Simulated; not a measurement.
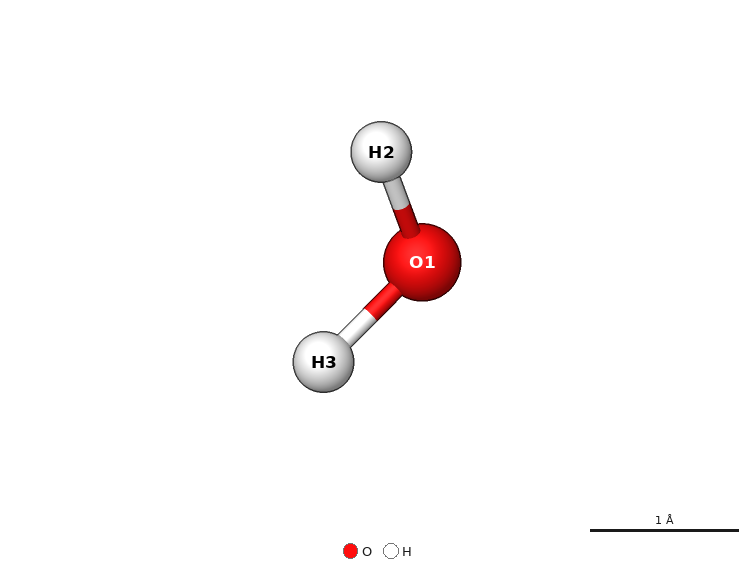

Orthographic view with a scale bar. The computed structure is the end point of a PBE0-D4/def2-TZVP optimisation.

Give an XYZ file in the frame of the picture: x to the right, y up, z towards the viewer, origin at the mean of the atomic positions.

```xyz
3
H2O
O    0.31  -0.02  -0.23
H    0.04   0.72   0.31
H   -0.35  -0.70  -0.08
```

The PBE0-D4/def2-TZVP relaxation behind this (3 atoms in its input) took 1.7 s of wall time on 4 threads of Intel Xeon at 2.5 GHz. The host was shared with other jobs. The program was a development build.
